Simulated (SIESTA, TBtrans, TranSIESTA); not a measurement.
# Transport through 5 layers of graphene between Ni(111) leads, 3.2 Å off each face, part 4 of 4

How much does the conductance of 5 layers of graphene between Ni(111) leads, 3.2 Å off each face change when one lead's moments are turned? The current runs along the third cell vector; the first and last atoms are layers of the leads.

SIESTA 5.4.2, TranSIESTA 5.4.2 and TBtrans 5.4.2; PBE, numerical atomic orbitals (DZP), PseudoDojo norm-conserving files converted to PSML; Green functions with half-infinite leads (the session's first sound run).

So far, conductance (G₀): step 4 (T(E) at 0 V, case parallel) 0.00271.

### Step 6. The junction at zero bias, case antiparallel

This step: PBE, numerical atomic orbitals (DZP), PseudoDojo norm-conserving files converted to PSML; open system by non-equilibrium Green functions (TranSIESTA 5.4.2).

System of this step: 5 layers of graphene between Ni(111) leads, 3.2 Å off each face, antiparallel. The cell holds 29 atoms: 19 Ni and 10 C. Cell: a = 2.489 Å, b = 2.489 Å, c = 56.301 Å, α = 90.0°, β = 90.0°, γ = 60.0°. Regions: left electrode layer, 6 atoms (6 Ni); scattering region, 17 atoms (7 Ni and 10 C); right electrode layer, 6 atoms (6 Ni). The structure's axis is c.

Changed here: antiparallel.

Input file DEV.fdf:

```
SystemLabel DEV
NumberOfAtoms 29
NumberOfSpecies 2
%block ChemicalSpeciesLabel
  1 28 Ni
  2 6 C
%endblock ChemicalSpeciesLabel
LatticeConstant 1.0 Ang
%block LatticeVectors
  2.489016 0.000000 0.000000
  1.244508 2.155551 0.000000
  0.000000 0.000000 56.300913
%endblock LatticeVectors
AtomicCoordinatesFormat Ang
%block AtomicCoordinatesAndAtomicSpecies
  0.000000 0.000000 1.016136 1
  1.244508 0.718517 3.048409 1
  2.489016 1.437034 5.080682 1
  0.000000 0.000000 7.112955 1
  1.244508 0.718517 9.145228 1
  2.489016 1.437034 11.177501 1
  0.000000 0.000000 13.209774 1
  1.244508 0.718517 15.242047 1
  2.489016 1.437034 17.274320 1
  2.489016 1.437034 20.474320 2
  0.000000 0.000000 20.474320 2
  1.244508 0.718517 23.804320 2
  2.489016 1.437034 23.804320 2
  2.489016 1.437034 27.134320 2
  0.000000 0.000000 27.134320 2
  1.244508 0.718517 30.464320 2
  2.489016 1.437034 30.464320 2
  2.489016 1.437034 33.794320 2
  0.000000 0.000000 33.794320 2
  2.489016 1.437034 36.994320 1
  0.000000 0.000000 39.026593 1
  1.244508 0.718517 41.058866 1
  2.489016 1.437034 43.091139 1
  0.000000 0.000000 45.123412 1
  1.244508 0.718517 47.155685 1
  2.489016 1.437034 49.187958 1
  0.000000 0.000000 51.220231 1
  1.244508 0.718517 53.252504 1
  2.489016 1.437034 55.284777 1
%endblock AtomicCoordinatesAndAtomicSpecies
%block DM.InitSpin
  1 0.70
  2 0.70
  3 0.70
  4 0.70
  5 0.70
  6 0.70
  7 0.70
  8 0.70
  9 0.70
  20 -0.70
  21 -0.70
  22 -0.70
  23 -0.70
  24 -0.70
  25 -0.70
  26 -0.70
  27 -0.70
  28 -0.70
  29 -0.70
%endblock DM.InitSpin
XC.Functional GGA
XC.Authors PBE
PAO.BasisSize DZP
PAO.EnergyShift 0.01 Ry
PAO.SplitNorm 0.15
Mesh.Cutoff 300 Ry
ElectronicTemperature 300 K
Spin polarized
MaxSCFIterations 200
SCF.MustConverge true
SCF.DM.Tolerance 0.002
SCF.H.Tolerance 0.03 eV
TS.SCF.DM.Tolerance 0.0001
TS.SCF.H.Tolerance 2.205e-04 Ry
SCF.Mixer.Method Pulay
SCF.Mixer.Weight 0.05
SCF.Mixer.History 10
WriteMullikenPop 1
%block kgrid.MonkhorstPack
  10 0 0 0.0
  0 10 0 0.0
  0 0 2 0.0
%endblock kgrid.MonkhorstPack
%block TS.Elecs
  Left
  Right
%endblock TS.Elecs
%block TS.Elec.Left
  HS ELEC.TSHS
  DM-init bulk
  chemical-potential Left
  semi-inf-direction -A3
  electrode-position 1
  bulk true
  Eta 0.0001 eV
  Out-of-core false
  tbt.Out-of-core false
%endblock TS.Elec.Left
%block TS.Elec.Right
  HS ELECR.TSHS
  DM-init bulk
  chemical-potential Right
  semi-inf-direction +A3
  electrode-position end -1
  bulk true
  Eta 0.0001 eV
  Out-of-core false
  tbt.Out-of-core false
%endblock TS.Elec.Right
%block TS.ChemPots
  Left
  Right
%endblock TS.ChemPots
%block TS.ChemPot.Left
  mu V/2
  contour.eq
    begin
      C-Left
      T-Left
    end
%endblock TS.ChemPot.Left
%block TS.Contour.C-Left
  part circle
  from -130.0 eV + V/2 to -10 kT + V/2
  points 40
  method g-legendre
%endblock TS.Contour.C-Left
%block TS.Contour.T-Left
  part tail
  from prev to inf
  points 10
  method g-fermi
%endblock TS.Contour.T-Left
%block TS.ChemPot.Right
  mu -V/2
  contour.eq
    begin
      C-Right
      T-Right
    end
%endblock TS.ChemPot.Right
%block TS.Contour.C-Right
  part circle
  from -130.0 eV - V/2 to -10 kT - V/2
  points 40
  method g-legendre
%endblock TS.Contour.C-Right
%block TS.Contour.T-Right
  part tail
  from prev to inf
  points 10
  method g-fermi
%endblock TS.Contour.T-Right
TS.Elecs.Neglect.Principal true
TS.Contours.Eq.Pole 2.5 eV
%block TS.Contours.nEq
  neq
%endblock TS.Contours.nEq
%block TS.Contour.nEq.neq
  part line
  from -|V|/2 - 5 kT to |V|/2 + 5 kT
  delta 0.02 eV
  method mid-rule
%endblock TS.Contour.nEq.neq
Diag.ParallelOverK true
SaveElectrostaticPotential true
DM.UseSaveDM true
SolutionMethod transiesta
TS.Voltage 0 eV
TS.SCF.dQ.Converge false
TS.Contours.nEq.Eta 0.005 eV
```

On the command line:

```bash
OMP_NUM_THREADS=1 mpirun -n 8 siesta DEV.fdf > antiparallel.scf0.out
```

Output:

```text
[...]
initatomlists: Number of atoms, orbitals, and projectors:     29   491   422
siesta: k-grid: Number of k-points = 116
ts: Voltage                                         =    0.0000 Volts
Attempting to read DM, EDM from TSDE file... Failed...
Attempting to read DM from file... Failed...
InitMesh: MESH = 24 x 24 x 600 = 345600
[...]
iscf     Eharris(eV)        E_KS(eV)     FreeEng(eV)     dDmax    Ef(eV) dHmax(eV)
[...]
ts-scf:   50  -105528.929327  -105528.928645  -105528.928645  0.000137 -4.396044  0.005202
[...]
ts-scf:   52  -105528.932474  -105528.930243  -105528.930243  0.000255 -4.396044  0.001365
ts-q:   165.895   107.898     0.103   107.898     0.101 -0.290E-02 -0.693E+00
ts-scf:   53  -105528.928651  -105528.929450  -105528.929450  0.000016 -4.396044  0.001525
[...]
SCF Convergence by DM+H criterion
max |DM_out - DM_in|         :     0.0000157545
max |H_out - H_in|      (eV) :     0.0015253633
     Q(TS) - Q(dev)          :    -0.0028984225
SCF cycle converged after 53 iterations
Total charge                  [Q]  :    190.65185    191.34525    381.99710
Excess charge                [dQ]  : -2.89842E-03
siesta:         Total =  -88360.905382
siesta:         Fermi =      -4.396044
Job completed
```

It took 59 min on 8 MPI ranks of Arm Neoverse V2, shared host; peak memory 1.9 GiB.

This step gave:

```
orbitals                         : 491
excess charge of the open region : -0.0029 e
```

The potential energy less E_F, planar mean oscillates, so the rows of the table below give means over windows of 2.06 Å about each position, cut where the curve ends. Its first 14 maxima inside the range that stand out by 2 % of the span (Å: eV): 2.1: -0.501, 4.1: -0.592, 6.0: -0.719, 8.1: -0.618, 10.1: -0.579, 12.2: -0.576, 14.3: -0.644, 16.3: -0.716, 19.0: 3.50, 22.1: 3.46, 25.5: 3.46, 28.8: 3.46, 32.2: 3.43, 35.4: 3.48. Its first 14 minima: 0.9: -27.5, 3.0: -28.0, 5.1: -28.3, 7.1: -28.3, 9.2: -28.0, 11.3: -27.5, 13.1: -27.7, 15.2: -28.2, 17.3: -28.4, 20.5: -26.4, 23.8: -26.4, 27.2: -25.8, 30.5: -26.4, 33.9: -25.8.

Electrostatic, planar mean. Table of potential energy less E_F, planar mean by z; means over each step:

```
z (Å)  potential energy less E_F, planar mean (eV)
 1.03                                        -11.3
 3.09                                        -11.3
 5.15                                        -11.3
 7.21                                        -11.3
 9.27                                        -11.4
11.33                                        -11.4
13.39                                        -11.4
15.45                                        -11.5
17.51                                        -10.8
19.57                                        -5.35
21.63                                        -2.00
23.69                                        -10.3
25.75                                        0.385
27.81                                        -7.96
29.87                                        -8.66
31.93                                        0.953
33.99                                        -10.3
36.05                                        -5.21
38.11                                        -11.8
40.17                                        -11.8
42.23                                        -11.7
44.29                                        -11.7
46.35                                        -11.7
48.41                                        -11.6
50.47                                        -11.6
52.53                                        -11.5
54.59                                        -11.5
```

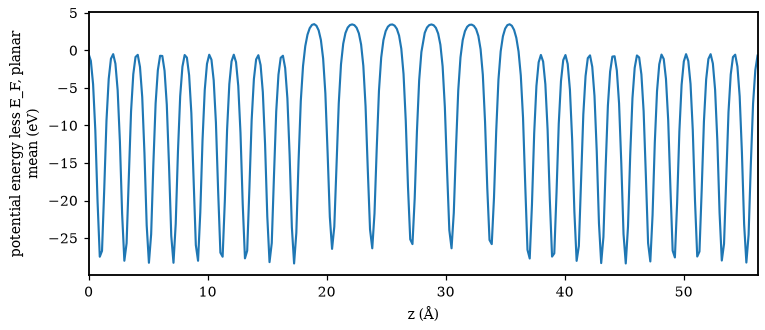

Potential energy less E_F, planar mean, plotted against z.

The open region is not held to a fixed charge; it ends 0.0029 electron under neutrality, which is small.

### Step 7. T(E) at 0 V, case antiparallel

This step: PBE, numerical atomic orbitals (DZP), PseudoDojo norm-conserving files converted to PSML; open system by non-equilibrium Green functions (TBtrans 5.4.2).

Input file TBT.fdf:

```
TS.Voltage 0 eV
%block TBT.k
  20 0 0 0.0
  0 20 0 0.0
  0 0 1 0.0
%endblock TBT.k
%block TBT.Contour.line
  from -1.02 eV to 1.02 eV
  delta 0.04 eV
  method mid-rule
%endblock TBT.Contour.line
TBT.T.Bulk true
TBT.DOS.Gf true
TBT.T.Eig 0
TBT.Elecs.Eta 0.0001 eV
%include DEV.fdf
```

On the command line:

```bash
OMP_NUM_THREADS=1 mpirun -n 8 tbtrans TBT.fdf > antiparallel.tbt0.out
```

Output:

```text
[set-up: chosen lines alone; mixer, timer, moment and ruler lines and repeats of a warning are left out throughout]
                           *  WELCOME TO TBtrans  *
reinit: Reading from file TBT.fdf
reinit: System Label: DEV
tbt: Number of transport k-points = 202
tbt: Electronic temperature (reference)             =  300.0000 K
tbt: No applied bias
tbt:           >> Electrodes <<
tbt: >> Left
tbt:   Chemical shift                               =    0.000000 eV
tbt:   Electronic temperature                       =  300.000000 K
[...]
Left principal cell is perfect!
 Right principal cell is perfect!
Region (17): [A]-device
  [ 7 -- 23 ]
  [ 1 -- 6 ]
  [ 7 -- 9 ]
  [ 24 -- 29 ]
  [ 21 -- 23 ]
Region (6): [TRI] device region
tbt: [memory] sum of electrode and sparse: 9.873 MB
tbt: Estimated file size of DEV.TBT_UP.nc: 19.426 MB
[...]
Currents (ensure entire Fermi function window):
Left -> Right, V [V] / I [A]:  0.00000     V /  0.00000     A
Left -> Right, V [V] / P [W]:  0.00000     V /  0.00000     W
[...]
tbt: Estimated file size of DEV.TBT_DN.nc: 19.426 MB
[...]
Currents (ensure entire Fermi function window):
Left -> Right, V [V] / I [A]:  0.00000     V /  0.00000     A
Left -> Right, V [V] / P [W]:  0.00000     V /  0.00000     W
```

Elapsed: 5.9 min, on 8 MPI ranks; peak memory 0.52 GiB.

This step gave:

```
transmission of spin up   : 7.12e-8
transmission of spin down : 5.47e-8
conductance               : 5.71e-8 G₀
conductance per area      : 82396885 S/m²
```

Each spin. Table of transmission by energy, zero at the Fermi level:

```
energy (eV)       up     down
     -1.000   1.4e-6   2.3e-6
     -0.920  0.00244  0.00446
     -0.840  0.00173  0.00343
     -0.800  0.00257  0.00462
     -0.680   1.7e-7   2.4e-7
     -0.520   6.1e-8   5.9e-8
     -0.400   1.2e-7   1.1e-7
     -0.240   6.0e-8   6.3e-8
     -0.080   4.9e-8   5.0e-8
      0.000   7.1e-8   5.5e-8
      0.080   5.7e-8   4.9e-8
      0.240   5.8e-8   1.1e-7
      0.400   5.2e-8   4.7e-8
      0.520   6.2e-8   5.7e-8
      0.680   7.2e-8   9.2e-8
      0.840   1.0e-7   4.6e-7
      1.000   5.4e-6   1.3e-5
```

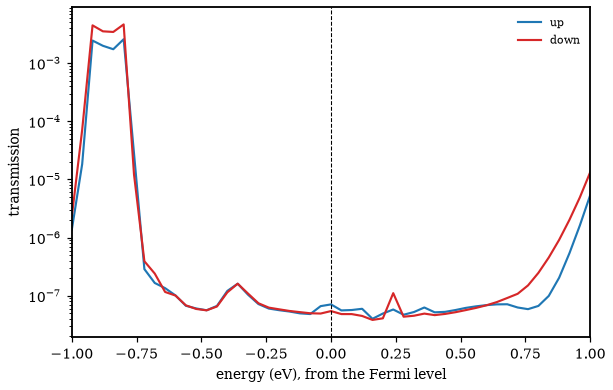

Transmission, plotted against energy.

The conductance is 5.7e-8 G0, 2.1e-5 times that of the case parallel. Per area that is a resistance of 12136 Ω µm².

### Step 8. Magnetoresistance

This step: magnetoresistance from the two alignments (SIESTA post-processed).

The two alignments give the magnetoresistance, (G parallel − G antiparallel) / G antiparallel.

Numbers from this step:

| Quantity | Value |
| --- | --- |
| conductance, parallel | 0.002706 G₀ |
| conductance, antiparallel | 5.71e-8 G₀ |
| magnetoresistance | 4742927 % |

### Step 9. Outcome

```
conductance, parallel     : 0.00271 G₀
conductance, antiparallel : 5.7e-8 G₀
magnetoresistance         : 4.7e6 %
```

**Reading.** Turning one lead's moments takes the conductance from 0.00271 to 5.7e-8 G0, a magnetoresistance of (0.002706 − 5.71e-8) / 5.71e-8 = 4.7e6 %. In the case parallel the junction passes 0.22 % of what the lead's channels allow. A band edge or a sharp feature lies within a few thermal energies of the Fermi level, so the conductance differs from T(E_F), and it and the thermopower move with small shifts of the levels. Its spin polarisation (up − down)/(up + down) at the Fermi level is -100 %, and it runs from -100 to -99 % within 0.08 eV. The geometry stands as built, unrelaxed. In the case parallel T(E), summed over spins, doesn't run one way near the Fermi level; it lies from 1.0e-5 to 0.014 within 0.08 eV. The transverse mesh and the energy step were not refined, so the conductance is not shown to be converged. TranSIESTA warns that the electrodes have fewer than the 20 k-points along the current that it recommends. The spacings between layers are typed values. Moments are collinear throughout. Of the session's 8 records, 1 is not shown: repeated electrode runs and relaxations, cycles of the same form as earlier ones, some side tests of settings, or summaries that rest on unsound runs.

[Logs are printed without paths, hosts, clocks, repeated set-up lines and the standing remarks that a program may print on its own settings, such as how far it seeks lower states.]

[Hosts, paths, dates, database ids (printed as entryN), source tags and the programs' standing remarks are cut or masked in the printed files.]

[The hand estimate by Mott's formula is printed only where it lies within 25 % of the full integral.]
